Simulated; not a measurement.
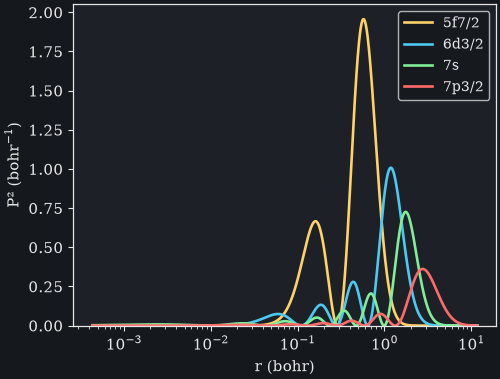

The radial probability densities P² (large components) of 7p3/2, 5f7/2, 7s and 6d3/2. 5f7/2: outer maximum at 0.574 bohr, ⟨r⟩ = 0.649 bohr, 1 node, eigenvalue −118.5 eV; 6d3/2: outer maximum at 1.18 bohr, ⟨r⟩ = 1.36 bohr, 3 nodes, eigenvalue −28.0 eV; 7s: outer maximum at 1.75 bohr, ⟨r⟩ = 1.98 bohr, 6 nodes, eigenvalue −20.1 eV; 7p3/2: outer maximum at 2.75 bohr, ⟨r⟩ = 3.46 bohr, 5 nodes, eigenvalue −3.58 eV.

# Run report: Lv, atomic calculation

Atomic livermorium (Lv) in the configuration [Rn] 5f14 6d10 7s2 7p4 (7p1/2: 2, 7p3/2: 2). Computed at this level: Dirac Kohn-Sham, PBE, spin-unpolarised, spherical densities, finite nucleus (the in-house radial solver).

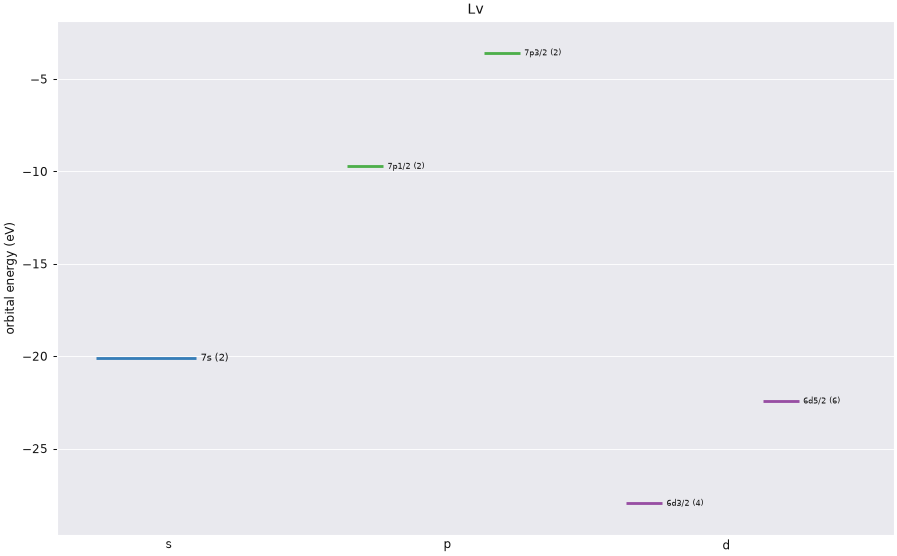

The outer levels are drawn by angular momentum (occupations in brackets, the lower j at the left of each column). The highest occupied level is 7p3/2 at −3.58 eV. From the top down the occupied levels run 7p3/2 (−3.58 eV), 7p1/2 (−9.73 eV), 7s (−20.1 eV), 6d5/2 (−22.4 eV), 6d3/2 (−28.0 eV). Spin-orbit splittings: 7p 6.14 eV, 6d 5.54 eV.

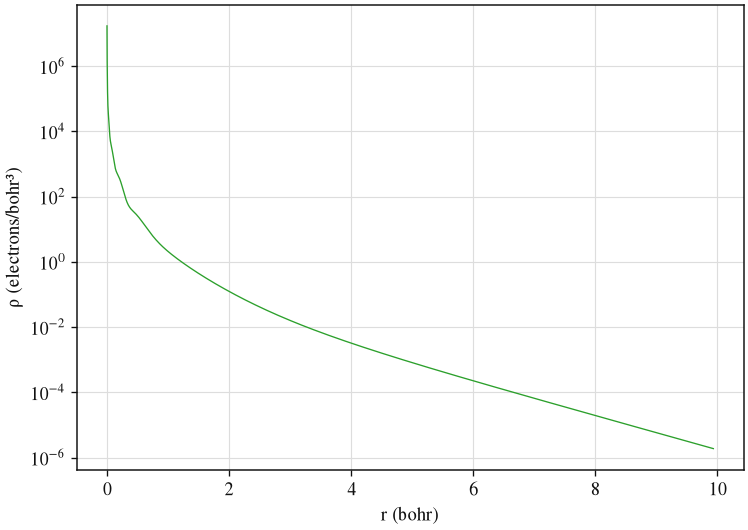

The electron density ρ(r) on a logarithmic scale. The density falls from 1.7×10⁷ electrons/bohr³ at the inner end (r = 0.00043 bohr) to 0.001 at r = 4.84 bohr, a common measure of the size of an atom or ion. The highest occupied orbital, 7p3/2 (⟨r⟩ = 3.46 bohr, −3.58 eV), is also the most diffuse and sets the fall-off far out: over the last part drawn ln ρ falls by 1.2 per bohr, against 2√(−2ε) = 1.0 for the pure exponential. The steps in the slope mark the shells; the radial density has its minima at 0.013, 0.051, 0.15 and 0.39 bohr.

Input and output of the run follow.

### Input
```
Z 116
configuration [Rn] 5f14 6d10 7s2 7p4
relativity Dirac
functional pbe,pbe
spin unpolarised
j_filling energy
nucleus finite rms 6.1226 fm
c 137.035999084
```

Energies in input and log are in hartree, lengths in bohr (the nuclear radius in fm).

### The program's output
```
1s1/2   1   2.0000       -7753.34283821
2s1/2   1   2.0000       -1604.04862066
2p1/2   1   2.0000       -1569.97556374
2p3/2   1   4.0000       -1080.53225577
3s1/2   1   2.0000        -433.61861057
3p1/2   1   2.0000        -415.50921286
3p3/2   1   4.0000        -296.42074587
3d3/2   1   4.0000        -266.67510435
3d5/2   1   6.0000        -247.32762946
4s1/2   1   2.0000        -126.29720317
4p1/2   1   2.0000        -117.08893704
4p3/2   1   4.0000         -82.75301405
4d3/2   1   4.0000         -68.16072530
4d5/2   1   6.0000         -62.85074664
4f5/2   1   6.0000         -43.75799544
4f7/2   1   8.0000         -42.17740958
5s1/2   1   2.0000         -34.10709480
5p1/2   1   2.0000         -29.86101903
5p3/2   1   4.0000         -19.77587082
5d3/2   1   4.0000         -13.52189862
5d5/2   1   6.0000         -12.13342782
5f5/2   1   6.0000          -4.66757199
5f7/2   1   8.0000          -4.35423356
6s1/2   1   2.0000          -6.87546570
6p1/2   1   2.0000          -5.25272919
6p3/2   1   4.0000          -2.95019377
6d3/2   1   4.0000          -1.02756255
6d5/2   1   6.0000          -0.82404854
7s1/2   1   2.0000          -0.73817445
7p1/2   1   2.0000          -0.35742411
7p3/2   1   2.0000          -0.13166347
Etot -52239.40827178003
Ekin 77911.82761726316
Encl -147743.42498036526
Eh 18349.180049140195
Exc -756.9909578181193
err 2.2740460337120848e-08
it 14
```

### Orbitals

| orbital | occupation | energy (eV) | ⟨r⟩ (bohr) | outer maximum (bohr) |
| --- | --- | --- | --- | --- |
| 1s | 2 | −210979.2 | 0.009155 | 0.00476 |
| 2s | 2 | −43648.4 | 0.03748 | 0.0322 |
| 2p1/2 | 2 | −42721.2 | 0.02864 | 0.0203 |
| 2p3/2 | 4 | −29402.8 | 0.04281 | 0.0331 |
| 3s | 2 | −11799.4 | 0.1000 | 0.0935 |
| 3p1/2 | 2 | −11306.6 | 0.09192 | 0.0845 |
| 3p3/2 | 4 | −8066.0 | 0.1172 | 0.109 |
| 3d3/2 | 4 | −7256.6 | 0.09964 | 0.0822 |
| 3d5/2 | 6 | −6730.1 | 0.1063 | 0.0881 |
| 4s | 2 | −3436.7 | 0.2148 | 0.208 |
| 4p1/2 | 2 | −3186.2 | 0.2096 | 0.201 |
| 4p3/2 | 4 | −2251.8 | 0.2552 | 0.246 |
| 4d3/2 | 4 | −1854.7 | 0.2462 | 0.232 |
| 4d5/2 | 6 | −1710.3 | 0.2579 | 0.243 |
| 4f5/2 | 6 | −1190.7 | 0.2368 | 0.198 |
| 4f7/2 | 8 | −1147.7 | 0.2423 | 0.202 |
| 5s | 2 | −928.101 | 0.4225 | 0.412 |
| 5p1/2 | 2 | −812.560 | 0.4271 | 0.414 |
| 5p3/2 | 4 | −538.129 | 0.5146 | 0.496 |
| 5d3/2 | 4 | −367.950 | 0.5396 | 0.510 |
| 5d5/2 | 6 | −330.167 | 0.5646 | 0.532 |
| 6s | 2 | −187.091 | 0.8447 | 0.803 |
| 6p1/2 | 2 | −142.934 | 0.8906 | 0.836 |
| 5f5/2 | 6 | −127.011 | 0.6346 | 0.562 |
| 5f7/2 | 8 | −118.485 | 0.6494 | 0.574 |
| 6p3/2 | 4 | −80.279 | 1.109 | 1.02 |
| 6d3/2 | 4 | −27.961 | 1.364 | 1.18 |
| 6d5/2 | 6 | −22.424 | 1.459 | 1.25 |
| 7s | 2 | −20.087 | 1.982 | 1.75 |
| 7p1/2 | 2 | −9.726 | 2.369 | 1.99 |
| 7p3/2 | 2 | −3.583 | 3.458 | 2.75 |

### Slater integrals of the outer shells (hartree)

```tsv
integral	value
F0(7p3/2,7p3/2)	0.2622
F2(7p3/2,7p3/2)	0.1387
F0(7p3/2,7p1/2)	0.3033
F2(7p3/2,7p1/2)	0.1457
G0(7p3/2,7p1/2)	0.2260
G2(7p3/2,7p1/2)	0.1253
F0(7p3/2,7s1/2)	0.3165
G1(7p3/2,7s1/2)	0.1196
F0(7p3/2,6d5/2)	0.3298
F2(7p3/2,6d5/2)	0.0996
G1(7p3/2,6d5/2)	0.0373
G3(7p3/2,6d5/2)	0.0308
F0(7p1/2,7p1/2)	0.3813
F2(7p1/2,7p1/2)	0.2060
F0(7p1/2,7s1/2)	0.4125
G1(7p1/2,7s1/2)	0.2753
F0(7p1/2,6d5/2)	0.4496
F2(7p1/2,6d5/2)	0.1939
G1(7p1/2,6d5/2)	0.1463
G3(7p1/2,6d5/2)	0.1025
```

### Summary

- outcome: converged
- total energy: −52239.4083 hartree
- kinetic energy: 77911.8276 hartree
- electron–nucleus energy: −147743.4250 hartree
- Hartree energy: 18349.1800 hartree
- exchange–correlation energy: −756.990958 hartree
- radius at density 0.001 e/bohr³: 4.84 bohr
- SCF iterations: 14
- hardware: 1 CPU thread, shared host

Time and hardware: the run behind this took 0.2 s (wall time) on one thread (processor not recorded).
